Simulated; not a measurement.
## Single-point calculation, with input and output: SrCd

- system: SrCd (Pm-3m, 2 atoms in the cell)
- method: DFT PBE, scalar-relativistic, plane waves, PAW, no spin polarisation

It belongs to a series of runs on one base structure; here: volume 32.595 Å³/atom. Figures and captions count atoms from 1; the log counts them from 0 in places.

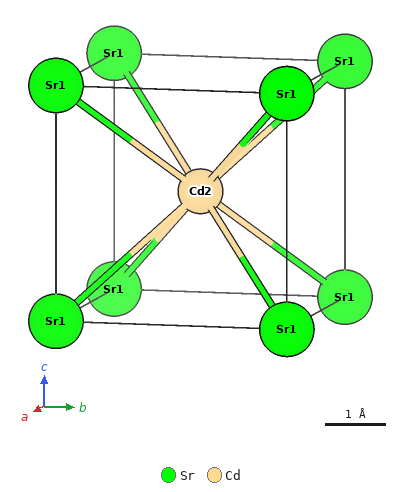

Figure 1. The structure as given in the input (ball-and-stick view of the cell of the calculation, seen slightly off an axis; atoms are numbered from 1 in the order of the input).

## Input file
```yaml
crystal:
  lattice:
    - [4.0246421466, 0.0, 0.0]
    - [0.0, 4.0246421466, 0.0]
    - [0.0, 0.0, 4.0246421466]
  atoms:
    - { symbol: Sr, position: [0.0, 0.0, 0.0] }
    - { symbol: Cd, position: [0.5, 0.5, 0.5] }
basis:
  ecutwfc: 420
  ecutrho_ratio: 4
kpoints:
  mp_grid: { grid: [8, 8, 8] }
hamiltonian:
  xc: pbe
scf:
  occupations: { method: gaussian, width: 0.05 }
output:
  forces: true
  stress: true
  eigenvalues: true
```

Command:
```bash
dft run input.yaml --threads 8 --pin off --max-ram 15360MiB --backend cpu --events-out ev --progress --plain --runs-dir out
```

## Log
```
Engine: dft, aarch64-unknown-linux-gnu
Pseudopotentials: kind: paw
Pseudopotential: Sr, paw, valence charge 10, recommended cutoff 420 eV (normal), Sr.paw
Pseudopotential: Cd, paw, valence charge 20, recommended cutoff 420 eV (normal), Cd.paw
Functional definition: PBE
  parameter kappa = 0.804
  parameter beta = 0.06672455060314922
  exchange = pbe_x(kappa = kappa, mu = beta*pi^2/3)
  correlation = pbe_c(beta = beta)
Crystal: 2 atoms, lattice volume = 65.190 Å³
Basis set: ecut = 420 eV, 1309 PW (Γ), exchange–correlation on 54×54×54 points (8 copies of the dense FFT grid, shifted against one another)
Bands: 19, of which v1, the nominal top of the filled ones, is band 15 counted from 1 (14 counted from 0)
Symmetry: 48 space group operations
Space group: Pm-3m (ITA 221), of the structure as read, at distance tolerance 4.0e-5 Å
k-points: 35 of 512
Non-local potential: Sr, projectors of the file, l = 0: 3, l = 1: 2, l = 2: 2
Non-local potential: Cd, projectors of the file, l = 0: 3, l = 1: 2, l = 2: 2, l = 3: 1
PAW form: soft (Blöchl's): semilocal exchange-correlation on the pseudo side does not see the compensation charge
PAW one-centre angular grid: Sr, 110 points (default); XC on 64 Gauss nodes
PAW one-centre angular grid: Cd, 590 points (default); XC on 64 Gauss nodes
Initial density: superposition of atomic densities (neutral atoms: chi_scale 0, normalization atom), corrected by the library's trained network
Initial wavefunctions: pseudopotential atomic-orbital guess
Functional: x = pbe(κ = 0.804, μ = 0.2195149727645171), c = pbe(β = 0.06672455060314922)
SCF iter   1: F=—  HF=-11799.324981 eV  |F-HF|=—  |Δ(HF+E_count)|=         —  Δρ=6.99e-4  dr2=2.85e-4  ethr=1.77e-3  ⟨swp⟩=6.6  Hψ=3533  notcnv=0
preconditioner: auto → Kerker (q_TF=auto, 2.397 Å⁻¹)  [metal: Δε(μ)=0.041 eV  Ē_g=12.502 eV  σ=0.050 eV  W_gap=0.43  n_scr=18 (ndim 8)  ℏωp=20.6 eV  f_vac=0.000  D(μ)=2.25/eV (n_scr^D=18)]
SCF iter   2: F=—  HF=-11799.327051 eV  |F-HF|=—  |Δ(HF+E_count)|=   2.07e-3  Δρ=4.58e-4  dr2=1.29e-4  ethr=9.50e-7  ⟨swp⟩=3.0  Hψ=1729  notcnv=0
SCF iter   3: F=—  HF=-11799.327160 eV  |F-HF|=—  |Δ(HF+E_count)|=   1.09e-4  Δρ=2.38e-4  dr2=3.68e-5  ethr=4.28e-7  ⟨swp⟩=2.0  Hψ=905  notcnv=0  defer=2
SCF iter   4: F=—  HF=-11799.327176 eV  |F-HF|=—  |Δ(HF+E_count)|=   1.66e-5  Δρ=8.98e-5  dr2=8.38e-6  ethr=1.23e-7  ⟨swp⟩=2.2  Hψ=1141  notcnv=0
SCF iter   5: F=—  HF=-11799.327177 eV  |F-HF|=—  |Δ(HF+E_count)|=   5.61e-7  Δρ=5.77e-5  dr2=3.81e-6  ethr=2.79e-8  ⟨swp⟩=1.5  Hψ=689  notcnv=0
SCF iter   6: F=—  HF=-11799.327176 eV  |F-HF|=—  |Δ(HF+E_count)|=   8.56e-7  Δρ=1.84e-5  dr2=5.17e-7  ethr=1.27e-8  ⟨swp⟩=2.5  Hψ=856  notcnv=0
SCF iter   7: F=-11799.327176 eV  HF=-11799.327176 eV  |F-HF|=1.44e-8  |Δ(HF+E_count)|=   1.89e-7  Δρ=5.54e-6  dr2=2.71e-8  ethr=3.33e-10  ⟨swp⟩=4.5  Hψ=2958  notcnv=0
SCF 1 converged in 7 iterations: F = -11799.327176 eV  dr2 = 2.71e-8
  greatest PAW one-centre occupation: 1.000 electrons in one spin orbital (limit 2), on the Cd atom at site 1 (counted from 0), in its partial waves of l = 0
```

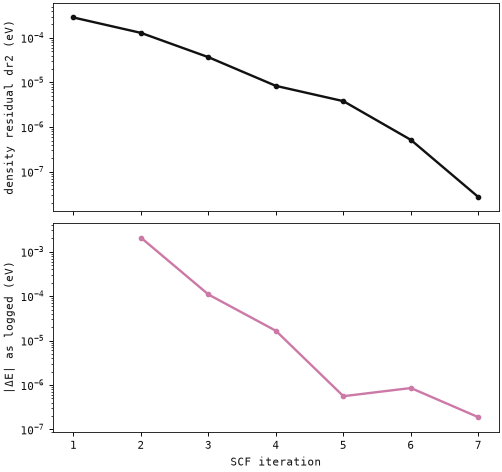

Figure 2. Convergence of the self-consistent field: density residual dr2 and size of the energy change against the SCF iteration. The residual falls at every step.

```
SCF converged after 7 iterations
Free energy (F): -11799.327176 eV
Harris-Foulkes:  -11799.327176 eV  (|F-HF|=1.44e-8)
Internal energy: -11799.324366 eV  (E = F + TS)
E sigma→0 (E₀):  -11799.325771 eV
Entropy (-TS):   -0.002810 eV (-1.405 meV/atom)
Fermi energy:    9.083247 eV
--- Per-component energies (eV) ---
  E_band       = -588.803466
  E_kinetic    = 749.187560
  E_local      = -4478.497997  (includes V_loc(G=0)·N_el)
  E_nonlocal   = 233.294121
  E_hartree    = 1934.342350
  E_xc         = -349.912774
  E_vxc        = -383.463965  (∫ρ·V_xc dr)
  E_paw        = -6776.022922  (= ΣΔE_a)
  E_vpaw       = -578.000811  (= ΣTr[D̂ρ^β])
  E_aug_tail   = 0.000012  (compensation charges beyond the density's cutoff)
  E_ewald      = -3111.714715
  E_smearing   = -0.002810  (= −TS)
  E_closure    = 0.000000  (closes the sum)
  Σ components = -11799.327176   (vs F -11799.327176, Δ=0.00e0)
--- Forces (eV/Å), atoms counted from 1 ---
  atom   1  Sr    -0.00000000     0.00000000     0.00000000
  atom   2  Cd     0.00000000     0.00000000     0.00000000
  max |Σ_I F_I| component: 5.86e-29 eV/Å
--- Stress (GPa, compression-positive) ---
        0.756325      -0.000000      -0.000000
       -0.000000       0.756325       0.000000
        0.000000       0.000000       0.756325
  P = ⅓ Tr σ = 0.7563 GPa (7.563 kbar)
--- Band table (eV; the first three rows and the last of 35) ---
  k-point 0: bands = ["-93.6271", "-54.6679", "-54.6679", "-54.6679", "-26.7505", "-8.6960", "-8.6960", "-8.6960", "0.4132", "0.4132", "0.5557", "0.5557", "0.5557", "3.2954", "10.3995", "10.3995", "12.9978", "12.9978", "12.9978"]
  k-point 1: bands = ["-93.6271", "-54.6680", "-54.6679", "-54.6679", "-26.7489", "-8.7287", "-8.6936", "-8.6936", "0.4170", "0.4374", "0.5511", "0.5511", "0.5573", "3.4745", "10.0825", "10.4492", "12.5321", "12.5321", "12.6843"]
  k-point 2: bands = ["-93.6271", "-54.6681", "-54.6679", "-54.6679", "-26.7449", "-8.8062", "-8.6878", "-8.6878", "0.4260", "0.4955", "0.5401", "0.5401", "0.5613", "3.9935", "8.9582", "10.5792", "11.8919", "11.8919", "13.0129"]
  k-point 34: bands = ["-93.6271", "-54.6683", "-54.6683", "-54.6683", "-26.7180", "-8.8537", "-8.8537", "-8.8537", "0.4776", "0.4776", "0.4776", "0.6833", "0.6833", "8.2717", "8.3008", "8.3008", "8.3008", "13.5719", "13.5719"]
```

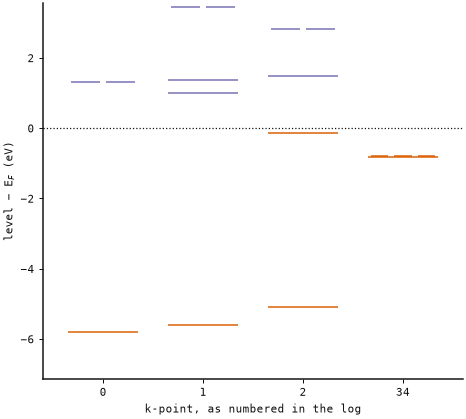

Figure 3. Kohn–Sham levels near the Fermi level (dotted) at the few k-points that the log prints; levels within 0.02 eV of each other stand side by side. The system is metallic on the full mesh.

## Results in brief

```csv
quantity,value
outcome,converged
space group (tolerance 0.01 Å),Pm-3m (221)
electrons treated,30
free energy,−11799.3272 eV
Fermi energy,9.083 eV
gap on the k-point mesh,none (metallic)
pressure,0.76 GPa
largest force (length of the vector),under 0.001 eV/Å
hardware,"8 threads of Arm Neoverse V1, 24 GiB of memory available, shared host"
wall time,0.56 s (CPU time 3.1 s)
peak memory,0.38 GiB
```
